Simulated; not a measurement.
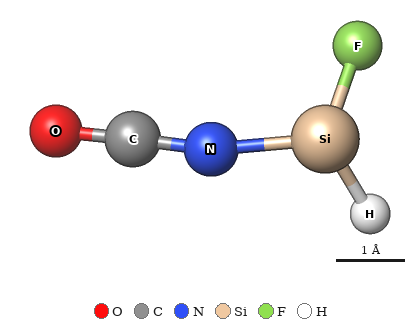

*The structure as given in the input (ball-and-stick view, seen on its broad side).*

Bond lengths as drawn: C–N 1.19 Å, C–O 1.16 Å, F–Si 1.59 Å, H–Si 1.48 Å and N–Si 1.69 Å.

**Geometry relaxation of CHFNOSi**

The run: geometry relaxation of CHFNOSi, multiplicity 2. Method and program: PBE0/def2-SVP, UKS.

Figures and captions count atoms from 1; the log counts them from 0 in places.

Output:
```
The last accepted step is kept in runs//last_step.txt (removed where the run ends without a failure and the disk answers)
Functional definition: PBE0
  name "PBE0"
  parameter a = 0.25
  parameter kappa = 0.804
  parameter beta = 0.06672455060314922
  exchange = (1 - a)*pbe_x(kappa = kappa, mu = beta*pi^2/3) + a*exact_x
  correlation = pbe_c(beta = beta)
826 factors; integrals over basis functions are off by at most 3.8e-4 eV
mean field evaluation 1: about -15161.6218 eV, gradient 3.8e1 eV
mean field evaluation 2: about -15157.2403 eV, gradient 5.1e1 eV
mean field evaluation 4: about -15166.5958 eV, gradient 3.3e0 eV
mean field evaluation 8: about -15166.6665 eV, gradient 5.5e-2 eV
mean field evaluation 16: about -15166.6665 eV, gradient 5.7e-5 eV
mean field -15166.66647351 eV, -557.3647125659 hartree, gradient 1.7e-5 eV, S^2 0.751662; 0 other end points of the search recorded, 0 dependent functions left out
the calculation of the forces begins
reference -15166.66649478 eV, -557.3647133472 hartree; 23, 22 occupied and 56, 57 virtual orbitals, 826 factors
relax step   1: F+E_penalty+E_count = -15166.66647351 eV  Δ(F+E_penalty+E_count) = +0.000e0 eV  max|allowed force component| = 1.146e0 eV/Å  Δτ_max = 0.0000 Å  (31 SCF iters, accepted)
these checks for a lower state are left out or cut short: starts, cluster_reference, orbital_swaps, neighbouring_geometries, increment
826 factors; integrals over basis functions are off by at most 3.8e-4 eV
mean field -15166.69442928 eV, -557.3657399215 hartree, gradient 9.5e-6 eV, S^2 0.751757; 0 other end points of the search recorded, 0 dependent functions left out
[... from here on the field's lines of each further geometry are left out, up to the last ...]
relax step   2: F+E_penalty+E_count = -15166.69442928 eV  Δ(F+E_penalty+E_count) = -2.796e-2 eV  max|allowed force component| = 6.547e-1 eV/Å  Δτ_max = 0.0178 Å  (35 SCF iters, accepted)
relax step   3: F+E_penalty+E_count = -15166.70822973 eV  Δ(F+E_penalty+E_count) = -1.380e-2 eV  max|allowed force component| = 1.913e-1 eV/Å  Δτ_max = 0.0400 Å  (34 SCF iters, accepted)
relax step   4: F+E_penalty+E_count = -15166.71180984 eV  Δ(F+E_penalty+E_count) = -3.580e-3 eV  max|allowed force component| = 1.953e-1 eV/Å  Δτ_max = 0.0345 Å  (34 SCF iters, accepted)
relax step   5: F+E_penalty+E_count = -15166.71363271 eV  Δ(F+E_penalty+E_count) = -1.823e-3 eV  max|allowed force component| = 3.587e-1 eV/Å  Δτ_max = 0.1708 Å  (33 SCF iters, accepted)
relax step   6: F+E_penalty+E_count = -15166.72342642 eV  Δ(F+E_penalty+E_count) = -9.794e-3 eV  max|allowed force component| = 1.556e-1 eV/Å  Δτ_max = 0.0508 Å  (34 SCF iters, accepted)
relax step   7: F+E_penalty+E_count = -15166.72547987 eV  Δ(F+E_penalty+E_count) = -2.053e-3 eV  max|allowed force component| = 4.406e-2 eV/Å  Δτ_max = 0.0179 Å  (35 SCF iters, accepted)
relax step   8: F+E_penalty+E_count = -15166.72566401 eV  Δ(F+E_penalty+E_count) = -1.841e-4 eV  max|allowed force component| = 3.918e-2 eV/Å  Δτ_max = 0.0048 Å  (28 SCF iters, accepted)
relax step   9: F+E_penalty+E_count = -15166.72614483 eV  Δ(F+E_penalty+E_count) = -4.808e-4 eV  max|allowed force component| = 1.328e-1 eV/Å  Δτ_max = 0.0176 Å  (34 SCF iters, accepted)
relax step  10: F+E_penalty+E_count = -15166.72670890 eV  Δ(F+E_penalty+E_count) = -5.641e-4 eV  max|allowed force component| = 2.938e-2 eV/Å  Δτ_max = 0.0199 Å  (34 SCF iters, accepted)
relax step  11: F+E_penalty+E_count = -15166.72692119 eV  Δ(F+E_penalty+E_count) = -2.123e-4 eV  max|allowed force component| = 2.445e-2 eV/Å  Δτ_max = 0.0129 Å  (34 SCF iters, accepted)
relax step  12: F+E_penalty+E_count = -15166.72711618 eV  Δ(F+E_penalty+E_count) = -1.950e-4 eV  max|allowed force component| = 1.835e-2 eV/Å  Δτ_max = 0.0191 Å  (34 SCF iters, accepted)
relax step  13: F+E_penalty+E_count = -15166.72712680 eV  Δ(F+E_penalty+E_count) = -1.062e-5 eV  max|allowed force component| = 1.800e-2 eV/Å  Δτ_max = 0.0070 Å  (28 SCF iters, accepted)
relax step  14: F+E_penalty+E_count = -15166.70381731 eV  Δ(F+E_penalty+E_count) = +2.331e-2 eV  max|allowed force component| = 1.236e0 eV/Å  Δτ_max = 0.1540 Å  (33 SCF iters, rejected (line search))
relax step  15: F+E_penalty+E_count = -15166.72714684 eV  Δ(F+E_penalty+E_count) = -2.004e-5 eV  max|allowed force component| = 4.969e-3 eV/Å  Δτ_max = 0.0109 Å  (28 SCF iters, accepted)
relax step  16: F+E_penalty+E_count = -15166.72709764 eV  Δ(F+E_penalty+E_count) = +4.919e-5 eV  max|allowed force component| = 5.534e-2 eV/Å  Δτ_max = 0.0110 Å  (34 SCF iters, rejected (line search))
the calculation of the forces begins
reference -15166.72716724 eV, -557.3669430191 hartree; 23, 22 occupied and 56, 57 virtual orbitals, 826 factors
relax step  17: F+E_penalty+E_count = -15166.72714635 eV  Δ(F+E_penalty+E_count) = +4.841e-7 eV  max|allowed force component| = 2.968e-3 eV/Å  Δτ_max = 0.0017 Å  (24 SCF iters, accepted)
826 factors; integrals over basis functions are off by at most 4.0e-4 eV
mean field evaluation 128: about -15156.4072 eV, gradient 5.3e1 eV
```

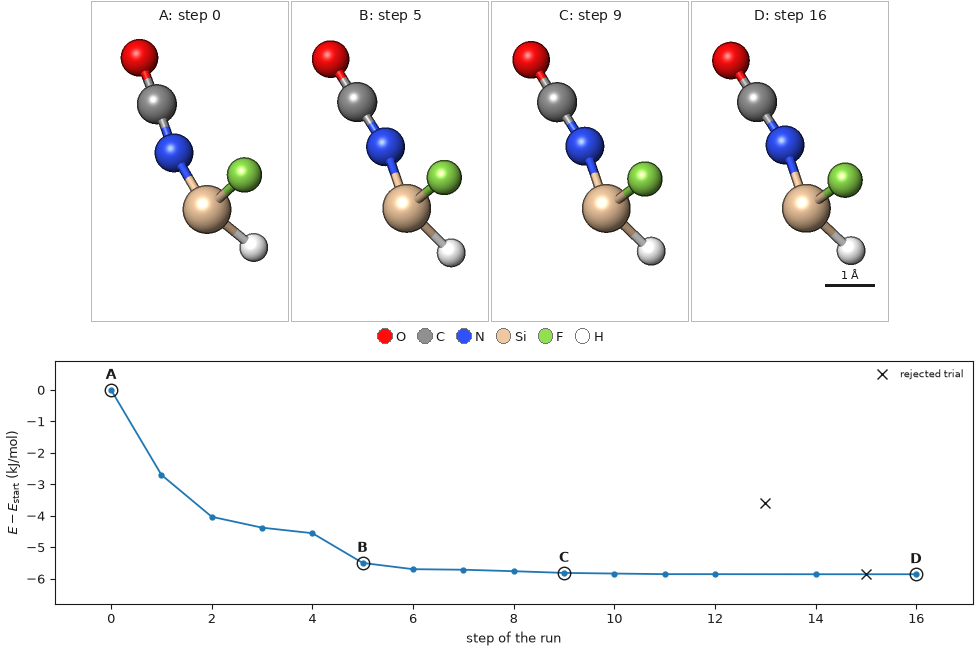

*Frames of the relaxation (ball-and-stick view, seen at a tilt) above the curves, on which the letters mark them (the first geometry is step 0 here and step 1 in the log).*

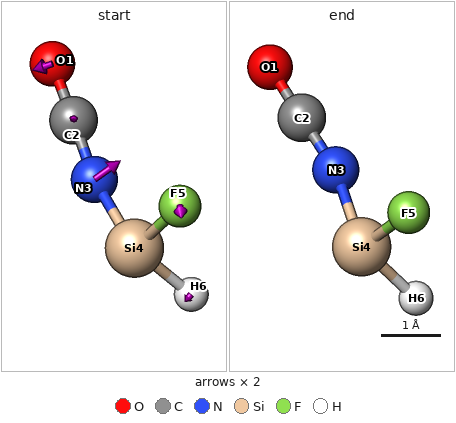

*Before (left) and after (right) the relaxation, at one scale (ball-and-stick view, seen at a tilt). The pink arrows give the displacements, magnified 2 times.*

The atom that moves furthest after the best rigid fit is N3 (0.28 Å). By element the largest moves are N 0.28 Å, O 0.20 Å, F 0.14 Å, H 0.09 Å, C 0.05 Å, Si 0.03 Å. Among the contacts that change: Si4–F5 1.591 → 1.623 Å, Si4–H6 1.475 → 1.494 Å, N3–Si4 1.694 → 1.713 Å, C2–N3 1.195 → 1.202 Å. The energy falls by 5.85 kJ/mol in 16 geometry steps. Largest force component: 1.1 eV/Å at the start, 0.003 eV/Å at the end. The line search rejected the trial steps at points 13, 15 (counted from 0) and went back. (Atoms are counted from 1 in the order of the input.)

```
mean field -15166.72714635 eV, -557.3669422516 hartree, gradient 4.7e-5 eV, S^2 0.751974; 1 other end points of the search recorded, 0 dependent functions left out
the calculation of the forces begins
reference -15166.72716724 eV, -557.3669430191 hartree; 23, 22 occupied and 56, 57 virtual orbitals, 826 factors
Total energy: -15166.72716724 eV, -557.3669430191 hartree
Atom 0 at    -0.617755    -2.981974    -0.371170 Å, force     0.001143     0.002915     0.000960 eV/Å
Atom 1 at    -0.301518    -1.864592    -0.280715 Å, force    -0.000229     0.000826    -0.000982 eV/Å
Atom 2 at     0.049657    -0.717524    -0.197966 Å, force     0.000673    -0.002968    -0.001076 eV/Å
Atom 3 at     0.200599     0.945323     0.182899 Å, force    -0.002919     0.001572     0.002831 eV/Å
Atom 4 at    -0.434792     1.805533    -1.038374 Å, force     0.002376    -0.001192     0.000526 eV/Å
Atom 5 at     1.655309     1.275033     0.274926 Å, force    -0.001044    -0.001153    -0.002260 eV/Å
Dipole moment:     0.150381     0.159025     0.266304 e Å
```

Trajectory as extended XYZ (Å, eV, eV/Å), 16 of the 17 frames kept, from step=1 to step=17:
```
6
Properties=species:S:1:pos:R:3:forces:R:3 step=1 energy=-15166.66647
O    -0.5738   -2.9080   -0.5520   -0.1009  -0.3256  -0.0767
C    -0.3069   -1.8169   -0.2561   -0.1383  -0.5148  -0.0577
N    -0.0190   -0.7062    0.0761    0.2071   0.2833  -0.0150
Si    0.2121    0.9683    0.1889    0.1665   0.0033   1.1456
F    -0.4202    1.6710   -1.0910   -0.4921   0.5162  -1.0079
H     1.6593    1.2536    0.2037    0.3576   0.0376   0.0117
6
Properties=species:S:1:pos:R:3:forces:R:3 step=2 energy=-15166.69443
O    -0.5843   -2.9212   -0.5462   -0.0018   0.0136   0.0107
C    -0.3067   -1.8273   -0.2591   -0.0373  -0.0198   0.0878
N    -0.0076   -0.7087    0.0661    0.0290  -0.2643  -0.2036
Si    0.2080    0.9757    0.1951    0.1847  -0.0341   0.6547
F    -0.4274    1.6827   -1.0982   -0.2727   0.2880  -0.5636
H     1.6695    1.2606    0.2119    0.0981   0.0166   0.0140
6
Properties=species:S:1:pos:R:3:forces:R:3 step=3 energy=-15166.70823
O    -0.6068   -2.9315   -0.5296    0.0354   0.0711   0.0086
C    -0.3047   -1.8379   -0.2643   -0.0435   0.0714   0.1250
N     0.0200   -0.7189    0.0389    0.0242  -0.0883  -0.1913
Si    0.2072    0.9768    0.2006    0.0143  -0.0396   0.0314
F    -0.4381    1.6971   -1.1057    0.0221  -0.0200   0.0205
H     1.6740    1.2762    0.2296   -0.0525   0.0055   0.0058
6
Properties=species:S:1:pos:R:3:forces:R:3 step=4 energy=-15166.71181
O    -0.6197   -2.9419   -0.5103   -0.0248  -0.0685  -0.0225
C    -0.3088   -1.8468   -0.2675   -0.0270  -0.0347   0.0825
N     0.0312   -0.7278    0.0076    0.1184   0.1953  -0.1362
Si    0.2131    0.9659    0.1942   -0.0635  -0.0054   0.1161
F    -0.4336    1.7102   -1.0962    0.0079  -0.0291  -0.0260
H     1.6693    1.3022    0.2417   -0.0110  -0.0576  -0.0138
6
Properties=species:S:1:pos:R:3:forces:R:3 step=5 energy=-15166.71363
O    -0.6724   -2.9638   -0.4197    0.0846   0.3156   0.0057
C    -0.3073   -1.8628   -0.2859   -0.0102  -0.2244   0.0549
N     0.1084   -0.7415   -0.1441   -0.0589   0.0342   0.0374
Si    0.1966    0.9383    0.2136    0.0895  -0.0199  -0.3587
F    -0.4059    1.7415   -1.0654   -0.1405  -0.0073   0.0902
H     1.6321    1.3501    0.2712    0.0356  -0.0982   0.1705
6
Properties=species:S:1:pos:R:3:forces:R:3 step=6 energy=-15166.72343
O    -0.6736   -2.9602   -0.4017    0.0397   0.1556   0.0006
C    -0.3033   -1.8607   -0.2856    0.0549   0.0026   0.0377
N     0.1168   -0.7375   -0.1661   -0.0590  -0.0665  -0.0334
Si    0.2088    0.9415    0.1797   -0.0877  -0.0196  -0.0100
F    -0.4467    1.7524   -1.0692    0.1049  -0.0435   0.0749
H     1.6495    1.3263    0.3125   -0.0529  -0.0285  -0.0697
6
Properties=species:S:1:pos:R:3:forces:R:3 step=7 energy=-15166.72548
O    -0.6672   -2.9565   -0.4068    0.0006   0.0154  -0.0127
C    -0.3008   -1.8579   -0.2837    0.0280  -0.0165   0.0357
N     0.1133   -0.7350   -0.1566   -0.0441   0.0106  -0.0210
Si    0.2001    0.9426    0.1864    0.0190  -0.0056  -0.0217
F    -0.4372    1.7530   -1.0690    0.0152  -0.0050   0.0207
H     1.6433    1.3156    0.2994   -0.0187   0.0011  -0.0010
6
Properties=species:S:1:pos:R:3:forces:R:3 step=8 energy=-15166.72566
O    -0.6655   -2.9584   -0.4050   -0.0048   0.0030  -0.0107
C    -0.3012   -1.8590   -0.2833    0.0316  -0.0100   0.0292
N     0.1107   -0.7351   -0.1591   -0.0392   0.0120  -0.0229
Si    0.2001    0.9416    0.1855    0.0139  -0.0019   0.0040
F    -0.4346    1.7566   -1.0673   -0.0007   0.0010  -0.0025
H     1.6419    1.3160    0.2988   -0.0008  -0.0040   0.0028
6
Properties=species:S:1:pos:R:3:forces:R:3 step=10 energy=-15166.72671
O    -0.6398   -2.9701   -0.3936   -0.0024  -0.0080  -0.0061
C    -0.3012   -1.8615   -0.2819    0.0054  -0.0121   0.0165
N     0.0780   -0.7256   -0.1712   -0.0157   0.0294  -0.0131
Si    0.1961    0.9464    0.1840   -0.0018  -0.0054  -0.0208
F    -0.4261    1.7794   -1.0638    0.0059  -0.0120   0.0167
H     1.6445    1.2931    0.2959    0.0086   0.0081   0.0068
6
Properties=species:S:1:pos:R:3:forces:R:3 step=11 energy=-15166.72692
O    -0.6348   -2.9730   -0.3861   -0.0071  -0.0216  -0.0053
C    -0.3014   -1.8621   -0.2822    0.0086  -0.0014   0.0102
N     0.0713   -0.7232   -0.1819   -0.0073   0.0215  -0.0017
Si    0.1966    0.9456    0.1837   -0.0101   0.0009  -0.0245
F    -0.4260    1.7849   -1.0595    0.0072  -0.0040   0.0171
H     1.6458    1.2895    0.2956    0.0087   0.0046   0.0041
6
Properties=species:S:1:pos:R:3:forces:R:3 step=12 energy=-15166.72712
O    -0.6232   -2.9794   -0.3774    0.0044   0.0097   0.0023
C    -0.3016   -1.8640   -0.2816    0.0006   0.0031  -0.0011
N     0.0559   -0.7191   -0.1925   -0.0051  -0.0183  -0.0018
Si    0.1967    0.9458    0.1824   -0.0168   0.0110  -0.0128
F    -0.4249    1.7981   -1.0522    0.0054  -0.0060   0.0118
H     1.6484    1.2804    0.2909    0.0114   0.0006   0.0015
6
Properties=species:S:1:pos:R:3:forces:R:3 step=13 energy=-15166.72713
O    -0.6191   -2.9805   -0.3748   -0.0116  -0.0161  -0.0036
C    -0.3022   -1.8637   -0.2815    0.0126  -0.0054   0.0052
N     0.0522   -0.7182   -0.1943   -0.0024   0.0180  -0.0033
Si    0.1973    0.9461    0.1822    0.0016  -0.0044   0.0106
F    -0.4275    1.8015   -1.0474   -0.0038   0.0061  -0.0090
H     1.6508    1.2765    0.2856    0.0036   0.0019   0.0001
6
Properties=species:S:1:pos:R:3:forces:R:3 step=14 energy=-15166.70382 accepted=F
O    -0.5298   -3.0149   -0.3032    0.0100   0.2275  -0.0272
C    -0.3090   -1.8699   -0.2865    0.2813   1.2002   0.0480
N    -0.0621   -0.6779   -0.2894   -0.1851  -1.2356   0.1562
Si    0.1926    0.9582    0.1869   -0.1067  -0.2080  -0.3539
F    -0.4117    1.8608   -1.0262    0.1180   0.0128   0.2028
H     1.6715    1.2055    0.2879   -0.1174   0.0031  -0.0258
6
Properties=species:S:1:pos:R:3:forces:R:3 step=15 energy=-15166.72715
O    -0.6180   -2.9816   -0.3719    0.0001  -0.0004   0.0003
C    -0.3015   -1.8643   -0.2808   -0.0003  -0.0006   0.0000
N     0.0501   -0.7175   -0.1972   -0.0001  -0.0005   0.0007
Si    0.2000    0.9455    0.1834    0.0001   0.0013  -0.0050
F    -0.4339    1.8046   -1.0395    0.0005   0.0000   0.0029
H     1.6547    1.2751    0.2755   -0.0002   0.0002   0.0011
6
Properties=species:S:1:pos:R:3:forces:R:3 step=16 energy=-15166.72710 accepted=F
O    -0.6115   -2.9841   -0.3667   -0.0157  -0.0291  -0.0045
C    -0.3026   -1.8646   -0.2817    0.0283   0.0553   0.0068
N     0.0425   -0.7151   -0.2047   -0.0064  -0.0238   0.0042
Si    0.1982    0.9462    0.1820   -0.0069  -0.0102  -0.0024
F    -0.4289    1.8091   -1.0414    0.0032   0.0077  -0.0001
H     1.6538    1.2704    0.2821   -0.0025   0.0001  -0.0040
6
Properties=species:S:1:pos:R:3:forces:R:3 step=17 energy=-15166.72715
O    -0.6178   -2.9820   -0.3712    0.0011   0.0029   0.0010
C    -0.3015   -1.8646   -0.2807   -0.0002   0.0008  -0.0010
N     0.0497   -0.7175   -0.1980    0.0007  -0.0030  -0.0011
Si    0.2006    0.9453    0.1829   -0.0029   0.0016   0.0028
F    -0.4348    1.8055   -1.0384    0.0024  -0.0012   0.0005
H     1.6553    1.2750    0.2749   -0.0010  -0.0012  -0.0023
```

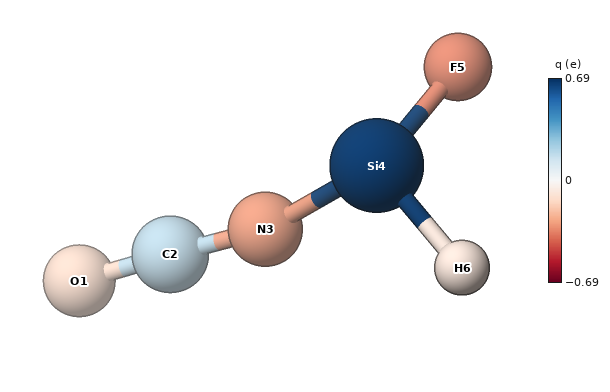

*Mulliken charges, as the colour of each atom (ball-and-stick view, seen at a tilt; atoms are numbered from 1 in the order of the input).*

By element: O −0.14, C +0.19, N −0.30, Si +0.66, F −0.34 and H −0.07 e.

This output came from the following input.

Input:
```yaml
crystal:
  periodic: [false, false, false]
  atoms:
    - {symbol: O, position_ang: [-0.573800, -2.908000, -0.552000]}
    - {symbol: C, position_ang: [-0.306900, -1.816900, -0.256100]}
    - {symbol: "N", position_ang: [-0.019000, -0.706200, 0.076100]}
    - {symbol: Si, position_ang: [0.212100, 0.968300, 0.188900]}
    - {symbol: F, position_ang: [-0.420200, 1.671000, -1.091000]}
    - {symbol: H, position_ang: [1.659300, 1.253600, 0.203700]}
basis:
  gaussian:
    orbitals: def2-SVP
total_charge: 0
magnetization:
  spin_polarized: true
  initial_magnetization: 1
hamiltonian:
  xc: {name: PBE0}
relax: {}
```

Launched with:
```bash
dft run input.yaml --threads 1 --pin off --max-ram 3480MiB --events-out events.jsonl --progress --plain --runs-dir runs
```

Results in brief:

```csv
quantity,value
outcome,converged
total energy,−557.366943 hartree
basis functions,79
largest force,0.004 eV/Å
⟨S²⟩,0.752
SCF solution under orbital rotations,stable
dipole moment,1.66 D
hardware,"1 thread of Arm Neoverse V2, 128 GiB of memory available, shared host"
wall time,84 s
peak memory,0.2 GiB
```
